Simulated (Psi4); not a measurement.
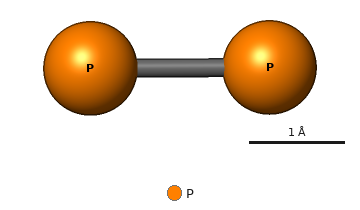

**Figure 1.** The structure as given in the input (ball-and-stick view, seen on its broad side).

**P$_{2}$: excited-state calculation**

P$_{2}$ (diphosphorus), SMILES P#P, computed with TDA (PBE)/cc-pVDZ, RKS (Psi4 1.11).

The input (input.inp)
```python
memory 1600 MB

molecule geom {
  0 1
  P      0.00000000     0.00000000     0.00000000
  P      0.00000000     0.00000000     3.57800744
  units au
  symmetry c1
}

set globals {
  basis cc-pVDZ
  puream true
  scf_type pk
  dft_radial_points 99
  dft_spherical_points 590
  save_jk true
}

from psi4.driver.procrouting.response.scf_response import tdscf_excitations
result, w = energy('pbe', return_wfn=True)
states = tdscf_excitations(w, states=8, tda=True)
```

Run as:
```bash
psi4 -i input.inp -o input.out -n 1
```

Log
```
Psi4 1.11 release

   => Loading Basis Set <=

    Name: CC-PVDZ
    Role: ORBITAL
    Keyword: BASIS

         ---------------------------------------------------------
                                   SCF
                              RKS Reference
                        1 Threads,   1525 MiB Core
         ---------------------------------------------------------

  ==> Geometry <==

    Molecular point group: c1
    Full point group: D_inf_h

    Geometry (in Bohr), charge = 0, multiplicity = 1:

       Center              X                  Y                   Z               Mass
    ------------   -----------------  -----------------  -----------------  -----------------
         P            0.000000000000     0.000000000000    -1.789003720000    30.973761998420
         P            0.000000000000     0.000000000000     1.789003720000    30.973761998420

  Running in c1 symmetry.

  Rotational constants: A = ************  B =      0.30363  C =      0.30363 [cm^-1]
  Rotational constants: A = ************  B =   9102.66362  C =   9102.66362 [MHz]
  Nuclear repulsion =   62.884162141373302

  Charge       = 0
  Multiplicity = 1
  Electrons    = 30
  Nalpha       = 15
  Nbeta        = 15

  ==> Algorithm <==

  SCF Algorithm Type is PK.
  DIIS enabled.
  MOM disabled.
  Fractional occupation disabled.
  Guess Type is SAD.
  Energy threshold   = 1.00e-06
  Density threshold  = 1.00e-06
  Integral threshold = 1.00e-12

  ==> Primary Basis <==

  Basis Set: CC-PVDZ
    Blend: CC-PVDZ
    Number of shells: 16
    Number of basis functions: 36
    Number of Cartesian functions: 38
    Spherical Harmonics?: true
    Max angular momentum: 2

  ==> DFT Potential <==

   => LibXC <=

    Version 7.1.2

   => Composite Functional: PBE <=

    PBE GGA Exchange-Correlation Functional

    Deriv               =              1
    GGA                 =           TRUE
    Meta                =          FALSE

    Exchange Hybrid     =          FALSE
    MP2 Hybrid          =          FALSE

   => Exchange Functionals <=

    1.0000     XC_GGA_X_PBE

   => Correlation Functionals <=

    1.0000     XC_GGA_C_PBE

   => LibXC Density Thresholds  <==

    XC_GGA_C_PBE:  1.00E-12
    XC_GGA_X_PBE:  1.00E-15

   => Molecular Quadrature <=

    Radial Scheme          =       TREUTLER
    Pruning Scheme         =           NONE
    Nuclear Scheme         =       TREUTLER

    Blocking Scheme        =         OCTREE
    BS radius alpha        =              1
    Pruning alpha          =              1
    Radial Points          =             99
    Spherical Points       =            590
    Total Points           =         105512
    Total Blocks           =            866
    Max Points             =            255
    Max Functions          =             36
    Weights Tolerance      =       1.00E-15

  ==> Integral Setup <==

  Using in-core PK algorithm.
   Calculation information:
      Number of atoms:                   2
      Number of AO shells:              16
      Number of primitives:            100
      Number of atomic orbitals:        38
      Number of basis functions:        36

      Integral cutoff                 1.00e-12
      Number of threads:                 1

  Performing in-core PK
  Using 444222 doubles for integral storage.
  We computed 9316 shell quartets total.
  Whereas there are 9316 unique shell quartets.

  ==> DiskJK: Disk-Based J/K Matrices <==

    J tasked:                  Yes
    K tasked:                   No
    wK tasked:                  No
    Memory [MiB]:             1034
    Schwarz Cutoff:          1E-12

  Cached 100.0% of DFT collocation blocks in 0.107 [GiB].

  Minimum eigenvalue in the overlap matrix is 1.1463302979E-02.
  Reciprocal condition number of the overlap matrix is 3.7940015856E-03.
    Using symmetric orthogonalization.

  ==> Pre-Iterations <==

  SCF Guess: Superposition of Atomic Densities via on-the-fly atomic UHF (no occupation information).

   -------------------------
    Irrep   Nso     Nmo
   -------------------------
     A         36      36
   -------------------------
    Total      36      36
   -------------------------

  ==> Iterations <==

                        Total Energy        Delta E     RMS |[F,P]|

   @RKS iter SAD:  -682.13092438080866   -6.82131e+02   0.00000e+00
   @RKS iter   1:  -682.31402625832777   -1.83102e-01   8.11489e-03 DIIS/ADIIS
   @RKS iter   2:  -682.32039959888334   -6.37334e-03   7.74641e-03 DIIS/ADIIS
   @RKS iter   3:  -682.38166453144595   -6.12649e-02   5.09534e-04 DIIS/ADIIS
   @RKS iter   4:  -682.38193117340461   -2.66642e-04   4.08499e-05 DIIS
   @RKS iter   5:  -682.38193290053550   -1.72713e-06   2.11999e-06 DIIS
   @RKS iter   6:  -682.38193290588140   -5.34590e-09   6.90931e-08 DIIS
  Energy and wave function converged.

  ==> Post-Iterations <==

   Electrons on quadrature grid:
      Ntotal   =   29.9999997439 ; deviation = -2.561e-07

    Orbital Energies [Eh]
    ---------------------

    Doubly Occupied:

       1A    -76.339660     2A    -76.339659     3A     -6.329082
       4A     -6.328811     5A     -4.546992     6A     -4.546992
       7A     -4.546813     8A     -4.546813     9A     -4.543849
      10A     -4.541703    11A     -0.622790    12A     -0.418909
      13A     -0.259422    14A     -0.258371    15A     -0.258371

    Virtual:

      16A     -0.118417    17A     -0.118417    18A      0.054521
      19A      0.205073    20A      0.286853    21A      0.286853
      22A      0.338387    23A      0.360009    24A      0.360009
      25A      0.369527    26A      0.398571    27A      0.398571
      28A      0.430025    29A      0.430025    30A      0.491826
      31A      0.491826    32A      0.574973    33A      0.703279
      34A      0.733291    35A      0.733291    36A      1.100799

    Final Occupation by Irrep:
              A
    DOCC [    15 ]
    NA   [    15 ]
    NB   [    15 ]

  @RKS Final Energy:  -682.38193290588140

   => Energetics <=

    Nuclear Repulsion Energy =             62.8841621413733023
    One-Electron Energy =               -1069.0202092157364859
    Two-Electron Energy =                 369.8611446887813941
    DFT Exchange-Correlation Energy =     -46.1070305202996522
    Empirical Dispersion Energy =           0.0000000000000000
    VV10 Nonlocal Energy =                  0.0000000000000000
    Total Energy =                       -682.3819329058813992

Computation Completed

Properties will be evaluated at   0.000000,   0.000000,   0.000000 [a0]

Properties computed using the SCF density matrix

 Multipole Moments:

 ------------------------------------------------------------------------------------
     Multipole            Electronic (a.u.)      Nuclear  (a.u.)        Total (a.u.)
 ------------------------------------------------------------------------------------

 L = 1.  Multiply by 2.5417464519 to convert [e a0] to [Debye]
 Dipole X            :         -0.0000000            0.0000000           -0.0000000
 Dipole Y            :          0.0000000            0.0000000            0.0000000
 Dipole Z            :         -0.0000000            0.0000000           -0.0000000
 Magnitude           :                                                    0.0000000

 ------------------------------------------------------------------------------------

	total time  =          3 seconds =       0.05 minutes

******************************************************************************************
**********                               WARNING                                **********
**********       The names of excited state variables changed between 1.5       **********
**********     and 1.6. For a quick solution, remove the symmetry specifier     **********
**********   from the variable name. For full details, see 'Notes on Psivars'   **********
**********                        in the documentation.                         **********
******************************************************************************************

         ---------------------------------------------------------
                         TDSCF excitation energies
         ---------------------------------------------------------

  ==> Options <==

     Residual threshold  : 1.0000e-04
     Initial guess       : denominators
     Reference           : RHF
     Solver type         : TDA (Davidson)

  ==> Requested Excitations <==

      8 singlet states with A symmetry

  ==> Seeking the lowest 8 singlet states with A symmetry

                         Generalized Davidson Solver

  ==> Options <==

    Max number of iterations        = 60
    Eigenvector tolerance           = 1.0000e-04
    Max number of expansion vectors = 1600

  => Iterations <=
                           Max[D[value]]     Max[|R|]   # vectors
  DavidsonSolver iter   1:   3.25405e-01  9.38685e-02     32
  DavidsonSolver iter   2:   1.36746e-02  1.08008e-02     39
  DavidsonSolver iter   3:   8.99158e-05  6.46230e-04     46
  DavidsonSolver iter   4:   1.98282e-07  2.79504e-05     47      Converged

******************************************************************************************
**********                               WARNING                                **********
**********  Length-gauge rotatory strengths are **NOT** gauge-origin invariant  **********
******************************************************************************************

                                    Excitation Energy         Total Energy        Oscillator Strength             Rotatory Strength
     #   Sym: GS->ES (Trans)        au              eV              au          au (length)    au (velocity)    au (length)    au (velocity)
    ---- -------------------- --------------- --------------- --------------- --------------- --------------- --------------- ---------------
     1        A->A (1 A)       0.13995         3.80834        -682.24198       0.0000          0.0000         -0.0000          0.0000
     2        A->A (1 A)       0.15340         4.17430        -682.22853       0.0000          0.0000         -0.0000          0.0000
     3        A->A (1 A)       0.15340         4.17430        -682.22853       0.0000          0.0000          0.0000          0.0000
     4        A->A (1 A)       0.16248         4.42140        -682.21945       0.0000          0.0000         -0.0000          0.0000
     5        A->A (1 A)       0.16248         4.42140        -682.21945       0.0000          0.0000          0.0000         -0.0000
     6        A->A (1 A)       0.26845         7.30484        -682.11349       0.1522          0.0851         -0.0000          0.0000
     7        A->A (1 A)       0.32371         8.80856        -682.05822       0.0000          0.0000          0.0000         -0.0000
     8        A->A (1 A)       0.32371         8.80856        -682.05822       0.0000          0.0000          0.0000          0.0000

Contributing excitations
Only contributions with abs(coeff) > 1.00e-01 will be printed:

Excited State    1 (1 A):   0.13995 au   325.56 nm f = 0.0000
  Sums of squares: Xssq =  1.000000e+00
     14a  ->  16a    -0.123203 ( 1.518%)
     14a  ->  17a    -0.696291 (48.482%)
     15a  ->  16a     0.696291 (48.482%)
     15a  ->  17a    -0.123203 ( 1.518%)

Excited State    2 (1 A):   0.15340 au   297.02 nm f = 0.0000
  Sums of squares: Xssq =  1.000000e+00
     14a  ->  16a     0.323076 (10.438%)
     14a  ->  17a     0.628573 (39.510%)
     15a  ->  16a     0.628573 (39.510%)
     15a  ->  17a    -0.323076 (10.438%)

Excited State    3 (1 A):   0.15340 au   297.02 nm f = 0.0000
  Sums of squares: Xssq =  1.000000e+00
     14a  ->  16a     0.628573 (39.510%)
     14a  ->  17a    -0.323076 (10.438%)
     15a  ->  16a    -0.323076 (10.438%)
     15a  ->  17a    -0.628573 (39.510%)

Excited State    4 (1 A):   0.16248 au   280.42 nm f = 0.0000
  Sums of squares: Xssq =  1.000000e+00
     13a  ->  16a     0.995441 (99.090%)

Excited State    5 (1 A):   0.16248 au   280.42 nm f = 0.0000
  Sums of squares: Xssq =  1.000000e+00
     13a  ->  17a     0.995441 (99.090%)

Excited State    6 (1 A):   0.26845 au   169.73 nm f = 0.1522
  Sums of squares: Xssq =  1.000000e+00
     13a  ->  18a    -0.646985 (41.859%)
     14a  ->  16a    -0.519579 (26.996%)
     15a  ->  17a    -0.519579 (26.996%)

Excited State    7 (1 A):   0.32371 au   140.75 nm f = 0.0000
  Sums of squares: Xssq =  1.000000e+00
     14a  ->  18a     0.175935 ( 3.095%)
     15a  ->  18a     0.979141 (95.872%)

Excited State    8 (1 A):   0.32371 au   140.75 nm f = 0.0000
  Sums of squares: Xssq =  1.000000e+00
     14a  ->  18a     0.979141 (95.872%)
     15a  ->  18a    -0.175935 ( 3.095%)

******************************************************************************************
**********                               WARNING                                **********
**********       The names of excited state variables changed between 1.5       **********
**********     and 1.6. For a quick solution, remove the symmetry specifier     **********
**********   from the variable name. For full details, see 'Notes on Psivars'   **********
**********                        in the documentation.                         **********
******************************************************************************************

    Psi4 run time: 0:00:04.78
```

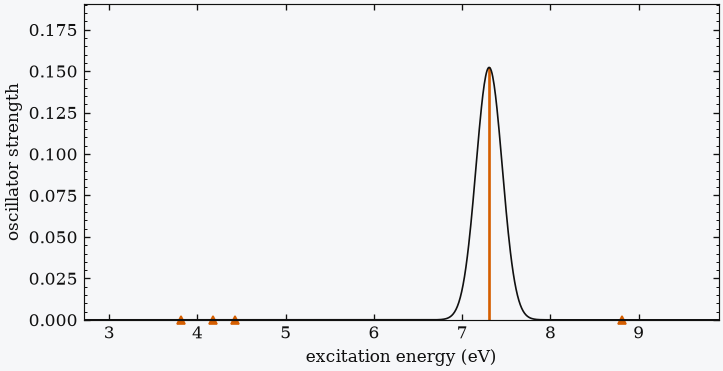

**Figure 2.** Computed excitations as sticks (degenerate states added up, dark ones marked on the axis), with a Gaussian envelope of 0.35 eV full width at half maximum, scaled to the tallest. Of the 8 states the lowest lies at 3.81 eV (f = 0.000); the strongest line is at 7.30 eV, or 170 nm (f = 0.152).

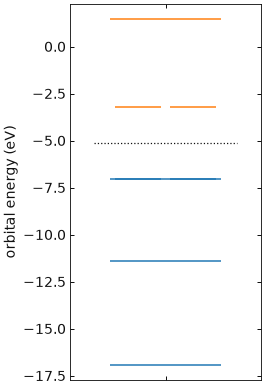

**Figure 3.** Orbital energies near the frontier; the dotted line parts filled from empty levels, and levels within 0.02 eV of each other stand side by side. Highest filled −7.03 eV, lowest empty −3.22 eV, 3.81 eV apart.

Summary

- outcome: converged
- total energy: −682.381933 hartree
- basis functions: 36
- HOMO: −7.03 eV
- LUMO: −3.22 eV
- dipole moment: 0.00 D
- lowest excitation: 3.81 eV
- hardware: 1 thread of INTEL XEON PLATINUM @ 2.30GHz (Emerald Rapids), 24 GiB of memory available, shared host
- wall time: 5.7 s
- peak memory: 0.4 GiB
